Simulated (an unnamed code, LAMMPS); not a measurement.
# Elastic response of glassy 31SiO2-45B2O3-12K2O-12CaO (mol %) (193 atoms), part 2 of 5

How stiff is glassy 31SiO2-45B2O3-12K2O-12CaO (mol %) (193 atoms), and how do its levels respond to strain?

unnamed code; Kohn-Sham DFT, PBE, PAW (set soft_2), plane waves.

The cell: 16 Si, 46 B, 12 K, 6 Ca and 113 O. The quench rate of 500 K/ps far exceeds what a furnace or splat quench reaches. The network of bonds at the start is that of the classical potential that made the cell. The Brillouin zone is sampled at Γ only.

So far. Step 2 (Single point at the start): The r.m.s. force at the start is 1.1 eV/Å.

## 3. Cell and atoms relaxed

The cell is relaxed with the atoms, since the starting lattice needn't suit this functional.

Input file input.yaml:

```yaml
crystal:
  lattice:
    - [13.50893, 0.0, 0.0]
    - [0.0, 13.50893, 0.0]
    - [0.0, 0.0, 13.50893]
  atoms:
    [... the 193 atom lines of step 2 ...]
kpoints:
  mp_grid: { grid: [1, 1, 1] }
hamiltonian:
  xc: pbe
scf:
  occupations: { method: fixed }
output:
  forces: true
relax:
  f_tol: 0.05
  max_steps: 150
  cell: {}
```

Run with:

```
dft run input.yaml --threads 4 --pin off --max-ram 15872MiB --backend cpu --events-out ev --progress --plain --runs-dir out
```

Numbers of over 12 decimals in the logs are rounded to 6 here.

The program printed:

```text
[...]
Crystal: 193 atoms, lattice volume = 2465.261 Å³
Basis set: ecut = 420 eV, 48297 PW (Γ), exchange–correlation on 192×192×192 points (8 copies of the dense FFT grid, shifted against one another)
Bands: 717, of which v1, the nominal top of the filled ones, is band 524 counted from 1 (523 counted from 0)
Symmetry: 1 space group operations
[...]
k-points: 1
[...]
SCF iter   1: F=—  HF=-110989.903786 eV  |F-HF|=—  |Δ(HF+E_count)|=         —  Δρ=4.13e-3  dr2=8.05e-1  ethr=1.77e-3  ⟨swp⟩=6.0  Hψ=2273  notcnv=0  defer=191
[...]
SCF iter   5: F=—  HF=-110989.730386 eV  |F-HF|=—  |Δ(HF+E_count)|=   6.18e-4  Δρ=2.49e-4  dr2=1.60e-3  ethr=6.59e-7  ⟨swp⟩=3.0  Hψ=1086  notcnv=0  defer=165
[...]
SCF iter  10: F=—  HF=-110989.731421 eV  |F-HF|=—  |Δ(HF+E_count)|=   5.30e-7  Δρ=3.54e-6  dr2=3.05e-7  ethr=1.15e-10  ⟨swp⟩=3.0  Hψ=1038  notcnv=0  defer=165
SCF iter  11: F=-110989.731421 eV  HF=-110989.731421 eV  |F-HF|=3.35e-9  |Δ(HF+E_count)|=   1.31e-7  Δρ=1.34e-6  dr2=4.52e-8  ethr=9.54e-12  ⟨swp⟩=5.0  Hψ=1973  notcnv=0
SCF 1 converged in 11 iterations: F = -110989.731421 eV  dr2 = 4.52e-8
[...]
relax step   1: F+E_penalty+E_count = -110989.73142066 eV  Δ(F+E_penalty+E_count) = +0.000e0 eV  max|allowed force component| = 3.926e0 eV/Å  Δτ_max = 0.0000 Å  P = -3.177 GPa  Ω = 2465.261 Å³  (11 SCF iters, dr2 threshold 1.00e-7 eV, accepted)
[... from here on, the SCF cycles and remarks between the steps are left out ...]
relax step   2: F+E_penalty+E_count = -110999.86839432 eV  Δ(F+E_penalty+E_count) = -1.014e1 eV  max|allowed force component| = 2.399e0 eV/Å  Δτ_max = 0.1948 Å  P = -1.177 GPa  Ω = 2415.439 Å³  energy of the carried Pulay correction = +1.749e-1 eV  (8 SCF iters, dr2 threshold 1.93e-5 eV, accepted)
relax step   3: F+E_penalty+E_count = -111005.11643762 eV  Δ(F+E_penalty+E_count) = -5.248e0 eV  max|allowed force component| = 2.389e0 eV/Å  Δτ_max = 0.1950 Å  P = +0.535 GPa  Ω = 2375.978 Å³  energy of the carried Pulay correction = +3.160e-1 eV  (8 SCF iters, dr2 threshold 1.93e-5 eV, accepted)
relax step   4: F+E_penalty+E_count = -111006.47574839 eV  Δ(F+E_penalty+E_count) = -1.359e0 eV  max|allowed force component| = 1.120e0 eV/Å  Δτ_max = 0.1949 Å  P = +0.266 GPa  Ω = 2377.746 Å³  energy of the carried Pulay correction = +3.097e-1 eV  (7 SCF iters, dr2 threshold 1.93e-5 eV, accepted)
relax step   5: F+E_penalty+E_count = -111007.69859115 eV  Δ(F+E_penalty+E_count) = -1.223e0 eV  max|allowed force component| = 8.178e-1 eV/Å  Δτ_max = 0.1950 Å  P = -0.158 GPa  Ω = 2386.527 Å³  energy of the carried Pulay correction = +2.781e-1 eV  (7 SCF iters, dr2 threshold 1.93e-5 eV, accepted)
relax step   6: F+E_penalty+E_count = -111008.55364487 eV  Δ(F+E_penalty+E_count) = -8.551e-1 eV  max|allowed force component| = 6.283e-1 eV/Å  Δτ_max = 0.2000 Å  P = -0.152 GPa  Ω = 2393.375 Å³  energy of the carried Pulay correction = +2.535e-1 eV  (7 SCF iters, dr2 threshold 1.93e-5 eV, accepted)
relax step   7: F+E_penalty+E_count = -111009.33778331 eV  Δ(F+E_penalty+E_count) = -7.841e-1 eV  max|allowed force component| = 3.893e-1 eV/Å  Δτ_max = 0.1993 Å  P = -0.127 GPa  Ω = 2402.501 Å³  energy of the carried Pulay correction = +2.209e-1 eV  (7 SCF iters, dr2 threshold 1.93e-5 eV, accepted)
relax step   8: F+E_penalty+E_count = -111009.79841991 eV  Δ(F+E_penalty+E_count) = -4.606e-1 eV  max|allowed force component| = 5.316e-1 eV/Å  Δτ_max = 0.1951 Å  P = -0.135 GPa  Ω = 2413.723 Å³  energy of the carried Pulay correction = +1.810e-1 eV  (7 SCF iters, dr2 threshold 9.47e-6 eV, accepted)
relax step   9: F+E_penalty+E_count = -111010.00361516 eV  Δ(F+E_penalty+E_count) = -2.052e-1 eV  max|allowed force component| = 1.282e0 eV/Å  Δτ_max = 0.1956 Å  P = -0.132 GPa  Ω = 2425.172 Å³  energy of the carried Pulay correction = +1.405e-1 eV  (7 SCF iters, dr2 threshold 1.77e-5 eV, accepted)
relax step  10: F+E_penalty+E_count = -111010.17396270 eV  Δ(F+E_penalty+E_count) = -1.703e-1 eV  max|allowed force component| = 8.941e-1 eV/Å  Δτ_max = 0.1908 Å  P = -0.157 GPa  Ω = 2437.908 Å³  energy of the carried Pulay correction = +9.559e-2 eV  (7 SCF iters, dr2 threshold 1.93e-5 eV, accepted)
relax step  11: F+E_penalty+E_count = -111010.46353120 eV  Δ(F+E_penalty+E_count) = -2.896e-1 eV  max|allowed force component| = 3.454e-1 eV/Å  Δτ_max = 0.2000 Å  P = +0.091 GPa  Ω = 2437.259 Å³  energy of the carried Pulay correction = +9.788e-2 eV  (7 SCF iters, dr2 threshold 1.93e-5 eV, accepted)
relax step  12: F+E_penalty+E_count = -111010.58415982 eV  Δ(F+E_penalty+E_count) = -1.206e-1 eV  max|allowed force component| = 3.259e-1 eV/Å  Δτ_max = 0.1371 Å  P = -0.009 GPa  Ω = 2441.512 Å³  energy of the carried Pulay correction = +8.294e-2 eV  (7 SCF iters, dr2 threshold 7.46e-6 eV, accepted)
relax step  13: F+E_penalty+E_count = -111010.64607095 eV  Δ(F+E_penalty+E_count) = -6.191e-2 eV  max|allowed force component| = 4.154e-1 eV/Å  Δτ_max = 0.1379 Å  P = -0.018 GPa  Ω = 2442.933 Å³  energy of the carried Pulay correction = +7.795e-2 eV  (7 SCF iters, dr2 threshold 6.64e-6 eV, accepted)
relax step  14: F+E_penalty+E_count = -111010.75677447 eV  Δ(F+E_penalty+E_count) = -1.107e-1 eV  max|allowed force component| = 2.698e-1 eV/Å  Δτ_max = 0.2000 Å  P = -0.010 GPa  Ω = 2443.990 Å³  energy of the carried Pulay correction = +7.425e-2 eV  (7 SCF iters, dr2 threshold 1.08e-5 eV, accepted)
relax step  15: F+E_penalty+E_count = -111010.83862683 eV  Δ(F+E_penalty+E_count) = -8.185e-2 eV  max|allowed force component| = 2.251e-1 eV/Å  Δτ_max = 0.1941 Å  P = +0.029 GPa  Ω = 2443.750 Å³  energy of the carried Pulay correction = +7.509e-2 eV  (7 SCF iters, dr2 threshold 4.55e-6 eV, accepted)
relax step  16: F+E_penalty+E_count = -111010.90376391 eV  Δ(F+E_penalty+E_count) = -6.514e-2 eV  max|allowed force component| = 1.807e-1 eV/Å  Δτ_max = 0.1949 Å  P = -0.019 GPa  Ω = 2444.510 Å³  energy of the carried Pulay correction = +7.242e-2 eV  (7 SCF iters, dr2 threshold 3.17e-6 eV, accepted)
relax step  17: F+E_penalty+E_count = -111010.94157087 eV  Δ(F+E_penalty+E_count) = -3.781e-2 eV  max|allowed force component| = 5.236e-1 eV/Å  Δτ_max = 0.1952 Å  P = -0.073 GPa  Ω = 2446.221 Å³  energy of the carried Pulay correction = +6.643e-2 eV  (7 SCF iters, dr2 threshold 2.04e-6 eV, accepted)
relax step  18: F+E_penalty+E_count = -111010.98695575 eV  Δ(F+E_penalty+E_count) = -4.538e-2 eV  max|allowed force component| = 2.568e-1 eV/Å  Δτ_max = 0.1980 Å  P = -0.067 GPa  Ω = 2446.757 Å³  energy of the carried Pulay correction = +6.455e-2 eV  (7 SCF iters, dr2 threshold 1.71e-5 eV, accepted)
relax step  19: F+E_penalty+E_count = -111011.00408391 eV  Δ(F+E_penalty+E_count) = -1.713e-2 eV  max|allowed force component| = 1.594e-1 eV/Å  Δτ_max = 0.2000 Å  P = +0.046 GPa  Ω = 2448.077 Å³  energy of the carried Pulay correction = +5.993e-2 eV  (7 SCF iters, dr2 threshold 4.12e-6 eV, accepted)
relax step  20: F+E_penalty+E_count = -111011.02124341 eV  Δ(F+E_penalty+E_count) = -1.716e-2 eV  max|allowed force component| = 1.288e-1 eV/Å  Δτ_max = 0.0775 Å  P = -0.000 GPa  Ω = 2448.737 Å³  energy of the carried Pulay correction = +5.762e-2 eV  (7 SCF iters, dr2 threshold 1.59e-6 eV, accepted)
relax step  21: F+E_penalty+E_count = -111011.02584598 eV  Δ(F+E_penalty+E_count) = -4.603e-3 eV  max|allowed force component| = 1.168e-1 eV/Å  Δτ_max = 0.1247 Å  P = +0.016 GPa  Ω = 2448.987 Å³  energy of the carried Pulay correction = +5.675e-2 eV  (7 SCF iters, dr2 threshold 1.04e-6 eV, accepted)
relax step  22: F+E_penalty+E_count = -111010.98466068 eV  Δ(F+E_penalty+E_count) = +4.119e-2 eV  max|allowed force component| = 2.907e-1 eV/Å  Δτ_max = 0.2000 Å  P = -0.110 GPa  Ω = 2455.725 Å³  energy of the carried Pulay correction = +3.321e-2 eV  (9 SCF iters, dr2 threshold 8.53e-7 eV, rejected (line search))
relax step  23: F+E_penalty+E_count = -111011.03978466 eV  Δ(F+E_penalty+E_count) = -1.394e-2 eV  max|allowed force component| = 4.693e-2 eV/Å  Δτ_max = 0.0989 Å  P = -0.006 GPa  Ω = 2451.504 Å³  energy of the carried Pulay correction = +4.795e-2 eV  (12 SCF iters, accepted)
relax step  24: F+E_penalty+E_count = -111011.06242678 eV  Δ(F+E_penalty+E_count) = -2.264e-2 eV  max|allowed force component| = 4.787e-2 eV/Å  Δτ_max = 0.0000 Å  P = +0.005 GPa  Ω = 2451.504 Å³  stress off target by 2.55e-1 GPa  SCF on the basis re-selected at this cell (its energy is not comparable with the rows above)  (7 SCF iters)
relax step  25: F+E_penalty+E_count = -111011.06364353 eV  Δ(F+E_penalty+E_count) = -1.217e-3 eV  max|allowed force component| = 1.244e-1 eV/Å  Δτ_max = 0.0277 Å  P = -0.018 GPa  Ω = 2454.945 Å³  energy of the carried Pulay correction = -1.274e-2 eV  (8 SCF iters, dr2 threshold 1.63e-7 eV, accepted)
relax step  26: F+E_penalty+E_count = -111011.05103170 eV  Δ(F+E_penalty+E_count) = +1.261e-2 eV  max|allowed force component| = 3.367e-1 eV/Å  Δτ_max = 0.0480 Å  P = -0.036 GPa  Ω = 2456.645 Å³  energy of the carried Pulay correction = -1.907e-2 eV  (7 SCF iters, dr2 threshold 9.68e-7 eV, rejected (line search))
relax step  27: F+E_penalty+E_count = -111011.06889175 eV  Δ(F+E_penalty+E_count) = -5.248e-3 eV  max|allowed force component| = 4.923e-2 eV/Å  Δτ_max = 0.0240 Å  P = -0.005 GPa  Ω = 2455.201 Å³  energy of the carried Pulay correction = -1.373e-2 eV  (10 SCF iters, accepted)
relax step  28: F+E_penalty+E_count = -111011.08241383 eV  Δ(F+E_penalty+E_count) = -1.352e-2 eV  max|allowed force component| = 4.945e-2 eV/Å  Δτ_max = 0.0000 Å  P = +0.006 GPa  Ω = 2455.201 Å³  stress off target by 3.62e-2 GPa  SCF on the basis re-selected at this cell (its energy is not comparable with the rows above)  (5 SCF iters)
[...]
SCF converged after 5 iterations
Free energy (F): -111011.082414 eV
[...]
Internal energy: -111011.082414 eV  (E = F + TS)
E sigma→0 (E₀):  -111011.082414 eV
Fermi energy:    3.834630 eV
[...]
Σ components = -111011.082414   (vs F -111011.082414, Δ=0.00e0)
--- Forces (eV/Å), atoms counted from 1 ---
  atom   1  Si     0.00486097     0.01055837     0.00307727
  atom   2  Si    -0.01910194    -0.00091910     0.01057024
  atom   3  Si    -0.01469693     0.00233570     0.00979468
  atom   4  Si     0.00311409    -0.00357482     0.00308848
[...]
atom 193  O     -0.00732450     0.00040897    -0.00449330
  max |Σ_I F_I| component: 1.11e-5 eV/Å
--- Stress (GPa, compression-positive) ---
        0.011116      -0.000936      -0.021707
       -0.000935      -0.008452       0.009009
       -0.021701       0.009017       0.015320
  P = ⅓ Tr σ = 0.0060 GPa (0.060 kbar)
--- Relaxed structure (26 steps of the walk, 24 accepted, 2 SCFs on fresh bases) ---
  F+E_penalty+E_count = -111011.08241383 eV   max|allowed force component| = 4.945e-2 eV/Å   (the final SCF, on the basis selected at the relaxed cell)
  cell:  # Å, volume = 2455.2012 Å³
    - [13.675964, -0.120300, -0.270291]
    - [-0.120300, 13.175938, 0.012045]
    - [-0.270291, 0.012045, 13.631790]
  atoms:
    - { symbol: Si, position: [0.118399, 0.816188, 0.257211] }
    - { symbol: Si, position: [0.211918, 0.626205, 0.040697] }
    - { symbol: Si, position: [0.106867, 0.168262, 0.242306] }
    - { symbol: Si, position: [0.388967, 0.402126, 0.571524] }
[...]
- { symbol: O, position: [0.107079, 0.430528, 0.839653] }
```

Run time: 8.7 min. Hardware: 4 threads of Intel Xeon 6975P-C (Granite Rapids), shared host; peak memory 4 GiB; 33 min of CPU time.

The relaxation converged after 26 steps, with a largest force component of 0.049 eV/Å.

## 4. Single point at the relaxed geometry

The electronic structure is read at the final geometry, in a run of its own.

Input file input.yaml:

```yaml
crystal:
  lattice:
    - [13.67596, -0.1203, -0.27029]
    - [-0.1203, 13.17594, 0.01205]
    - [-0.27029, 0.01205, 13.63179]
  atoms:
    - { symbol: Si, position: [0.1184, 0.81619, 0.25721] }
    - { symbol: Si, position: [0.21192, 0.62621, 0.0407] }
    - { symbol: Si, position: [0.10687, 0.16826, 0.24231] }
    - { symbol: Si, position: [0.38897, 0.40213, 0.57152] }
    - { symbol: Si, position: [0.20688, 0.26633, 0.59053] }
    - { symbol: Si, position: [0.46669, 0.4132, 0.22383] }
    [... 181 atom lines left out ...]
    - { symbol: O, position: [0.41667, 0.12849, 0.24179] }
    - { symbol: O, position: [0.37904, 0.6768, 0.24008] }
    - { symbol: O, position: [0.42832, 0.79615, 0.35863] }
    - { symbol: O, position: [0.6036, 0.36722, 0.4305] }
    - { symbol: O, position: [0.68197, 0.20544, 0.71721] }
    - { symbol: O, position: [0.10708, 0.43053, 0.83965] }
kpoints:
  mp_grid: { grid: [1, 1, 1] }
hamiltonian:
  xc: pbe
scf:
  occupations: { method: fixed }
output:
  forces: true
  stress: true
  populations: true
  dos:
    method: { smearing: { sigma: 0.1 } }
    de: 0.1
    projected: { site_lists: { B: [B], Ca: [Ca], K: [K], O: [O], Si: [Si] } }
  eigenvalues: true
  write_density: true
  write_potential: true
  volumetric_format: npy
```

The program printed:

```text
[...]
Crystal: 193 atoms, lattice volume = 2455.201 Å³
Basis set: ecut = 420 eV, 47989 PW (Γ), exchange–correlation on 192×180×192 points (8 copies of the dense FFT grid, shifted against one another)
Bands: 717, of which v1, the nominal top of the filled ones, is band 524 counted from 1 (523 counted from 0)
Symmetry: 1 space group operations
[...]
k-points: 1
[...]
SCF iter   1: F=—  HF=-111011.091095 eV  |F-HF|=—  |Δ(HF+E_count)|=         —  Δρ=2.92e-3  dr2=2.48e-1  ethr=1.77e-3  ⟨swp⟩=6.0  Hψ=3081  notcnv=0  defer=191
[...]
SCF iter  10: F=-111011.082408 eV  HF=-111011.082408 eV  |F-HF|=1.23e-8  |Δ(HF+E_count)|=   2.16e-8  Δρ=1.35e-6  dr2=4.04e-8  ethr=9.54e-12  ⟨swp⟩=24.0  Hψ=7282  notcnv=0
SCF 1 converged in 10 iterations: F = -111011.082408 eV  dr2 = 4.04e-8
[...]
WARN: The input density's exchange-correlation potential varies sharply where the density is thin. Do not read a vacuum level from v_tot or v_xc, or from such a field of the output density. On a cell that repeats whose density bears no net charge and no dipole along the vacuum's axis use v_es (v_loc + v_h of the components); [...]
SCF converged after 10 iterations
Free energy (F): -111011.082408 eV
[...]
Internal energy: -111011.082408 eV  (E = F + TS)
E sigma→0 (E₀):  -111011.082408 eV
Fermi energy:    3.834613 eV
[...]
--- Forces (eV/Å), atoms counted from 1 ---
  atom   1  Si     0.00245021     0.01010107     0.00350124
  atom   2  Si    -0.01867570    -0.00573173     0.00881776
  atom   3  Si    -0.01616515     0.00503085     0.00501867
  atom   4  Si     0.00085467    -0.00383498     0.00556344
  atom   5  Si    -0.02644824    -0.00419654    -0.02095503
  atom   6  Si    -0.00859285     0.00957442     0.00047181
  atom   7  Si     0.00461281     0.00963128    -0.01405743
  atom   8  Si    -0.00433100    -0.00347255    -0.00583727
  atom   9  Si    -0.00529166    -0.01559747     0.02536919
  atom  10  Si    -0.01563252     0.00840024    -0.00049149
  atom  11  Si     0.01427611     0.02198309    -0.01851902
  atom  12  Si     0.00123769     0.00046046    -0.00107455
  atom  13  Si     0.02439701    -0.00132868     0.00229803
  atom  14  Si    -0.00200245     0.01078892     0.01043989
[...]
atom 192  O      0.02782954    -0.01418200    -0.01462719
  atom 193  O     -0.00975888    -0.00078589    -0.00580930
  max |Σ_I F_I| component: 6.50e-5 eV/Å
--- Stress (GPa, compression-positive) ---
        0.010976      -0.001445      -0.021216
       -0.001445      -0.009540       0.008685
       -0.021210       0.008692       0.015714
  P = ⅓ Tr σ = 0.0057 GPa (0.057 kbar)
--- Band table (eV) ---
[...]
--- Löwdin populations: 193 sites ---
  site symbol       q [e]
     0     Si      2.2467
     1     Si      2.1975
     2     Si      2.2643
[...]
192      O      6.4075
  spilling = 0.010030 (of n_electrons = 1048.000000)
```

It took 41 s on 4 threads; peak memory 4.4 GiB.

The program notes that the exchange-correlation potential is rough where the density is thin.

Read from the output:

```
free energy                                      : -111011.0824 eV
free energy per atom                             : -575.1870 eV/atom
SCF cycles                                       : 10
pressure                                         : 0.005717 GPa
r.m.s. force component                           : 0.01015 eV/Å
longest force                                    : 0.05027 eV/Å
Fermi energy                                     : 3.835 eV
gap (highest filled to lowest empty level) : 3.552 eV
spilling of the projection                       : 0.01003
```

Löwdin charges by element (they lack the spilled electrons, 0.054 e an atom on average):

| element | coordination | atoms | mean charge (e) | spread | least | most |
| --- | --- | --- | --- | --- | --- | --- |
| B | all | 46 | 0.599 | 0.0495 | 0.472 | 0.675 |
| Ca | all | 6 | 1.80 | 0.0104 | 1.79 | 1.82 |
| K | all | 12 | 0.878 | 0.0099 | 0.858 | 0.896 |
| O | all | 113 | -0.585 | 0.139 | -0.995 | -0.355 |
| Si | all | 16 | 1.73 | 0.0474 | 1.59 | 1.80 |

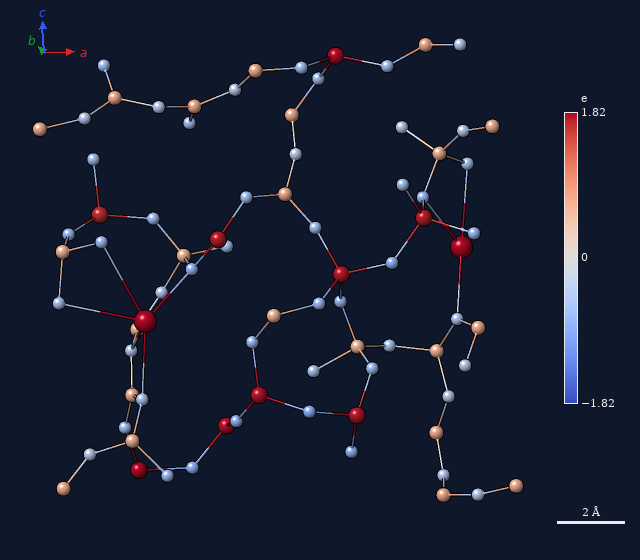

Atoms coloured by Löwdin charge. Drawn is a slice 4 Å thick, seen along the normal of the ac plane.

Density of states as counts of states in windows of 1 eV (from the Fermi level), total and the larger projections:

| from (eV) | to (eV) | total | O p | B p | K p |
| --- | --- | --- | --- | --- | --- |
| -14 | -13 | 3.1 | 0.0 | 0.0 | 3.0 |
| -13 | -12 | 50.4 | 0.4 | 0.1 | 49.6 |
| -12 | -11 | 18.5 | 0.2 | 0.1 | 18.0 |
| -11 | -10 | 17.6 | 12.2 | 0.9 | 0.0 |
| -10 | -9 | 33.3 | 23.0 | 2.6 | 0.0 |
| -9 | -8 | 40.7 | 28.3 | 5.1 | 0.1 |
| -8 | -7 | 52.0 | 36.4 | 9.1 | 0.1 |
| -7 | -6 | 55.5 | 39.4 | 10.6 | 0.1 |
| -6 | -5 | 45.6 | 33.3 | 8.1 | 0.1 |
| -5 | -4 | 73.5 | 59.0 | 6.9 | 0.1 |
| -4 | -3 | 108.1 | 94.4 | 5.3 | 0.1 |
| -3 | -2 | 122.1 | 113.8 | 2.6 | 0.1 |
| -2 | -1 | 90.6 | 86.0 | 1.3 | 0.1 |
| -1 | 0 | 36.3 | 34.6 | 0.4 | 0.1 |
| 0 | 1 | 2.6 | 2.5 | 0.0 | 0.0 |
| 1 | 3 | 0.0 | 0.0 | 0.0 | 0.0 |
| 3 | 4 | 2.1 | 0.1 | 0.0 | 0.0 |
| 4 | 5 | 17.8 | 1.8 | 5.9 | 0.0 |

With fixed occupations the program's Fermi level is the highest filled level; weight inside the gap is the broadening of levels at its edges.

Between -26 and -14 eV lie 262 more states.

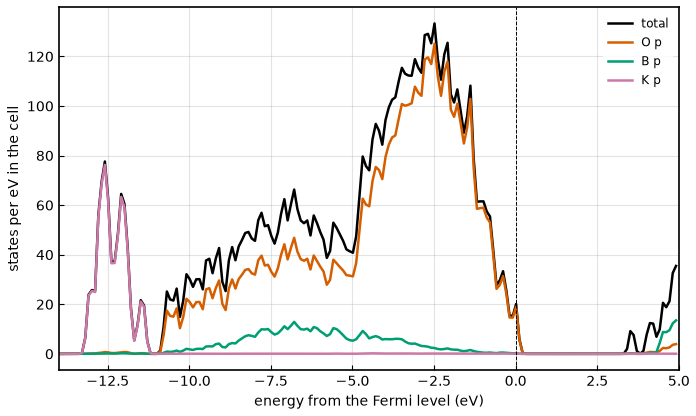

Total and projected density of states, with the broadening of the input.

The levels nearest the highest filled one (over half full), pooled over k-points and spins:

| level less the highest filled one (eV) | occupation |
| --- | --- |
| -0.412 | 2 |
| -0.370 | 2 |
| -0.303 | 2 |
| -0.210 | 2 |
| -0.0169 | 2 |
| 0 | 2 |
| 3.55 | 0 |
| 4.07 | 0 |
| 4.23 | 0 |
| 4.48 | 0 |
| 4.54 | 0 |
| 4.67 | 0 |

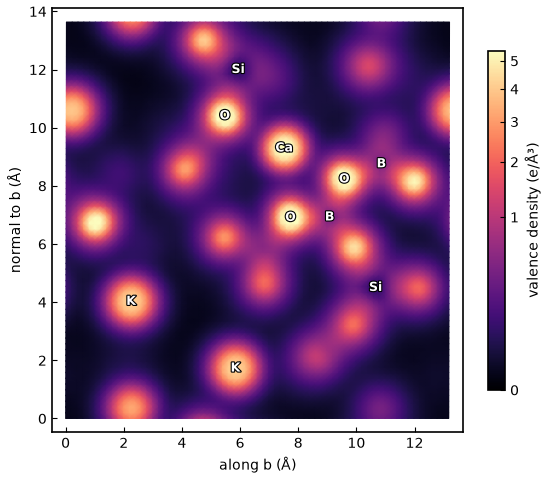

Valence density in the bc plane at fractional x = 0.208, with atoms of Si and B and K and Ca and O within 0.2 Å of it. It is the smooth field of the valence electrons, not physical close to the nuclei. The map starts off the cell's origin, so that atoms lie inside it. The colour scale is stretched toward low values.

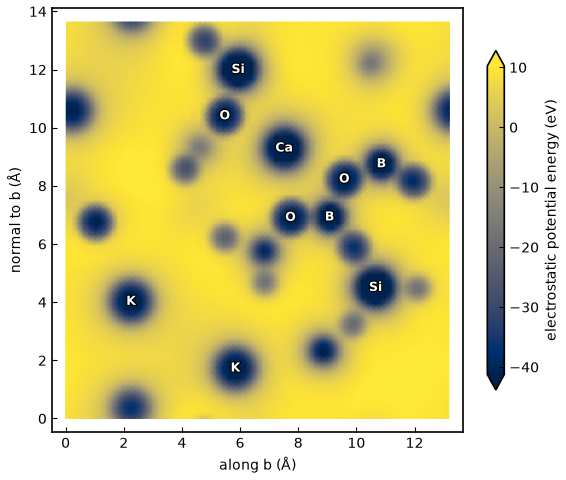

Electrostatic potential energy in the bc plane at fractional x = 0.208, with atoms of Si and B and K and Ca and O within 0.2 Å of it. With pseudopotentials it is smooth inside the atoms' cores, unlike the true potential. The map starts off the cell's origin, so that atoms lie inside it.

The highest filled and lowest empty levels differ by 3.55 eV (at Γ alone); a semilocal functional tends to put such gaps too low. In a disordered cell it changes from sample to sample, and tail or defect levels can set it. Mean Löwdin charges: B +0.60, Ca +1.80, K +0.88, O -0.58, Si +1.73 e (they miss 1.0 % of the electrons, so they add up to more than the cell's charge).

(Continued in part 3 of 5.)

[Logs are printed without paths, hosts, clocks, repeated set-up lines and the standing remarks that a program may print on its own settings, such as how far it seeks lower states.]

[Hosts, paths, dates, database ids (printed as entryN), source tags and the programs' standing remarks are cut or masked in the printed files.]
